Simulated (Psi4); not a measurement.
# B2PLYP/pcseg-1 (density fitting, density fitting for correlation, sweep point 6) run of C2H4Cl2 (1,2-dichloroethane)

Aim: the vertical electron affinity of C2H4Cl2 (1,2-dichloroethane) at B2PLYP/pcseg-1 (density fitting, density fitting for correlation, sweep point 6), from 2 runs. Input form: a Python script.

Program for the calculation: Psi4 1.11.

**1. The molecule**

The species is C2H4Cl2 (8 atoms), meant as a singlet with charge 0. SMILES: `ClCCCl`. The shape is that of a PBE0-D4/def2-TZVP optimisation. This is one conformer, not always the lowest.

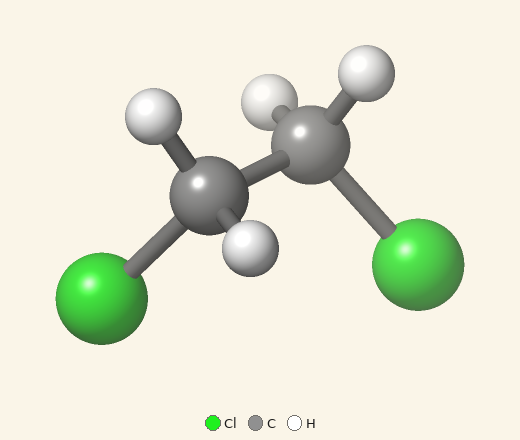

The structure, seen from a chosen angle (chlorine green, carbon grey, hydrogen white).

**2. The energy at B2PLYP/pcseg-1 (density fitting, density fitting for correlation, sweep point 6)**

File job.py:

```python
import psi4

psi4.set_memory(1600000000)
psi4.set_num_threads(1)
psi4.set_output_file('run.log', False)

molecule = psi4.geometry("""
0 1
Cl    -3.86171203     0.27724172    -0.88675398
C     -0.87479202     1.06219616     0.42707810
C      1.18599212    -0.70214664    -0.41997273
Cl     0.81700419    -3.80010696     0.81709868
H     -0.42739936     2.97760366    -0.19260089
H     -1.07778640     1.04142807     2.47504989
H      3.00375747     0.00336371     0.25152255
H      1.23493602    -0.85959862    -2.47145941
units bohr
symmetry c1
""")

psi4.set_options({
    'basis': 'pcseg-1',
    'reference': 'rks',
    'puream': True,
    'scf_type': 'df',
    'dft_radial_points': 99,
    'dft_spherical_points': 590,
    'num_frozen_docc': 12,
})

E, wfn = psi4.energy("b2plyp", molecule=molecule, return_wfn=True)
print(f'total energy {E:.8f} hartree = {E * 27.211386:.5f} eV')
for k, v in sorted(psi4.core.scalar_variables().items()):
    print(f'{k:45s} {v:18.10f}')
```

On the command line:

```console
$ python job.py
```

run.log:

```text
[...]
  Running in c1 symmetry.
[...]
  Nuclear repulsion =  203.328104690903416
[...]
  Multiplicity = 1
[...]
  Nalpha       = 25
  Nbeta        = 25
[...]
    Number of basis functions: 84
[...]
   @DF-RKS iter   1:  -998.29722866568568   -8.38570e-02   4.68741e-03 ADIIS/DIIS
[...]
   @DF-RKS iter   7:  -998.38541557029203   -5.35475e-08   4.04690e-07 DIIS
[...]
    Orbital Energies [Eh]
    ---------------------
    Doubly Occupied:
       1A   -102.884101     2A   -102.884098     3A    -10.694632
       4A    -10.694188     5A     -9.901379     6A     -9.901377
       7A     -7.549745     8A     -7.549743     9A     -7.542486
      10A     -7.542485    11A     -7.542324    12A     -7.542323
      13A     -1.018841    14A     -0.961685    15A     -0.843081
      16A     -0.721825    17A     -0.577021    18A     -0.566161
      19A     -0.518241    20A     -0.473258    21A     -0.462892
      22A     -0.378258    23A     -0.372330    24A     -0.364028
      25A     -0.360981
[...]
  @DF-RKS Final Energy:  -998.38541557029203
   => Energetics <=
    Nuclear Repulsion Energy =            203.3281046909034160
    One-Electron Energy =               -1780.2790743728778580
    Two-Electron Energy =                 611.4114742659152171
    DFT Exchange-Correlation Energy =     -32.8459201542328287
    Empirical Dispersion Energy =           0.0000000000000000
    VV10 Nonlocal Energy =                  0.0000000000000000
    Total Energy =                       -998.3854155702920252
[...]
 Multipole Moments:
 ------------------------------------------------------------------------------------
     Multipole            Electronic (a.u.)      Nuclear  (a.u.)        Total (a.u.)
 ------------------------------------------------------------------------------------
 L = 1.  Multiply by 2.5417464519 to convert [e a0] to [Debye]
 Dipole X            :         -3.0950804            3.8673445            0.7722641
 Dipole Y            :         -3.5811720            4.4746982            0.8935261
 Dipole Z            :         -0.0707963            0.0884654            0.0176691
 Magnitude           :                                                    1.1811405
[...]
```

Standard output:

```text
total energy -998.56610333 hartree = -27172.36768 eV
B2PLYP DOUBLE-HYBRID CORRECTION ENERGY             -0.1806877643
B2PLYP TOTAL ENERGY                              -998.5661033346
CURRENT ENERGY                                   -998.5661033346
CURRENT REFERENCE ENERGY                         -998.3854155703
DD SOLVATION ENERGY                                 0.0000000000
DFT FUNCTIONAL TOTAL ENERGY                      -998.3854155703
DFT TOTAL ENERGY                                 -998.5661033346
DFT VV10 ENERGY                                     0.0000000000
DFT XC ENERGY                                     -32.8459201542
DOUBLE-HYBRID CORRECTION ENERGY                    -0.1806877643
GRID ELECTRONS ALPHA                               24.9999990490
GRID ELECTRONS BETA                                24.9999990490
GRID ELECTRONS TOTAL                               49.9999980980
NUCLEAR REPULSION ENERGY                          203.3281046909
ONE-ELECTRON ENERGY                             -1780.2790743729
PCM POLARIZATION ENERGY                             0.0000000000
PE ENERGY                                           0.0000000000
SCF ITERATION ENERGY                             -998.3854155703
SCF ITERATIONS                                      7.0000000000
SCF TOTAL ENERGY                                 -998.3854155703
TWO-ELECTRON ENERGY                               611.4114742659
XC GRID RADIAL POINTS                              99.0000000000
XC GRID SPHERICAL POINTS                          590.0000000000
XC GRID TOTAL POINTS                           435940.0000000000
```

Wall time 16 s (1 thread of Intel Xeon at 2.70GHz, shared host); peak memory 1.2 GiB.

**3. The doublet anion**

File job.py:

```python
import psi4

psi4.set_memory(1600000000)
psi4.set_num_threads(1)
psi4.core.set_output_file('psi4.out', False)

molecule = psi4.geometry("""
-1 2
Cl    -3.86171203     0.27724172    -0.88675398
C     -0.87479202     1.06219616     0.42707810
C      1.18599212    -0.70214664    -0.41997273
Cl     0.81700419    -3.80010696     0.81709868
H     -0.42739936     2.97760366    -0.19260089
H     -1.07778640     1.04142807     2.47504989
H      3.00375747     0.00336371     0.25152255
H      1.23493602    -0.85959862    -2.47145941
units bohr
symmetry c1
""")

options = {'basis': 'pcseg-1', 'reference': 'uks', 'puream': True, 'scf_type': 'df', 'dft_radial_points': 99, 'dft_spherical_points': 590, 'num_frozen_docc': 12, 'maxiter': 100}
psi4.set_options(options)

E = psi4.energy("b2plyp")
print(f'total energy {E:.8f} hartree = {E * 27.211386:.5f} eV')
```

On the command line:

```console
$ python job.py
```

psi4.out:

```text
[...]
  Running in c1 symmetry.
[...]
  Nuclear repulsion =  203.328104690903416
[...]
  Multiplicity = 2
[...]
  Nalpha       = 26
  Nbeta        = 25
[...]
    Number of basis functions: 84
[...]
   @DF-UKS iter   1:  -998.06422317809654    1.49148e-01   7.09804e-03 ADIIS/DIIS
[...]
   @DF-UKS iter  12:  -998.28825348987277   -4.18013e-08   5.85189e-07 DIIS
[...]
   @S^2 Observed:                7.524042811E-01
[...]
    Orbital Energies [Eh]
    ---------------------
    Alpha Occupied:
       1A   -102.686935     2A   -102.686932     3A    -10.470491
       4A    -10.470023     5A     -9.702984     6A     -9.702983
       7A     -7.351436     8A     -7.351435     9A     -7.344630
      10A     -7.344628    11A     -7.344467    12A     -7.344466
      13A     -0.816472    14A     -0.764558    15A     -0.640420
      16A     -0.520596    17A     -0.369469    18A     -0.358862
      19A     -0.317653    20A     -0.273387    21A     -0.263203
      22A     -0.187206    23A     -0.179187    24A     -0.171473
      25A     -0.168232    26A      0.132498
    Alpha Virtual:
[...]
  @DF-UKS Final Energy:  -998.28825348987277
   => Energetics <=
    Nuclear Repulsion Energy =            203.3281046909034160
    One-Electron Energy =               -1790.2936397856715303
    Two-Electron Energy =                 621.6391121334429499
    DFT Exchange-Correlation Energy =     -32.9618305285477220
    Empirical Dispersion Energy =           0.0000000000000000
    VV10 Nonlocal Energy =                  0.0000000000000000
    Total Energy =                       -998.2882534898727727
[...]
 Multipole Moments:
 ------------------------------------------------------------------------------------
     Multipole            Electronic (a.u.)      Nuclear  (a.u.)        Total (a.u.)
 ------------------------------------------------------------------------------------
 L = 1.  Multiply by 2.5417464519 to convert [e a0] to [Debye]
 Dipole X            :         -4.0117777            3.8673445           -0.1444332
 Dipole Y            :         -4.6420825            4.4746982           -0.1673843
 Dipole Z            :         -0.0917759            0.0884654           -0.0033105
 Magnitude           :                                                    0.2211095
[...]
```

The script printed:

```text
total energy -998.47866809 hartree = -27169.98845 eV
```

It took 30 s on 1 thread of Intel Xeon at 2.70GHz, shared host; peak memory 1.2 GiB.

**4. Outcome**

At B2PLYP/pcseg-1 (density fitting, density fitting for correlation, sweep point 6), 12 core orbitals frozen:

```
                                                               quantity          value
                                          singlet C2H4Cl2: total energy  -998.56610 Eh
                     singlet C2H4Cl2: HOMO energy (SCF part's orbitals)       -9.82 eV
                     singlet C2H4Cl2: LUMO energy (SCF part's orbitals)        1.67 eV
                   singlet C2H4Cl2: HOMO–LUMO gap (SCF part's orbitals)       11.49 eV
                                            doublet anion: total energy  -998.47867 Eh
doublet anion: HOMO energy (SCF part's orbitals) (highest over α and β)        3.61 eV
 doublet anion: LUMO energy (SCF part's orbitals) (lowest over α and β)        7.01 eV
                                                    doublet anion: ⟨S²⟩          0.752
                      vertical electron affinity (to the doublet anion)      -2.379 eV
```

In words: The anion lies 2.38 eV (55 kcal/mol) above the neutral: the electron isn't bound at this level, and such a value depends on the basis. Without diffuse functions anions come out too high. The HOMO (doublet anion) lies at positive energy, 3.61 eV; only total energies tell whether the electron is bound.
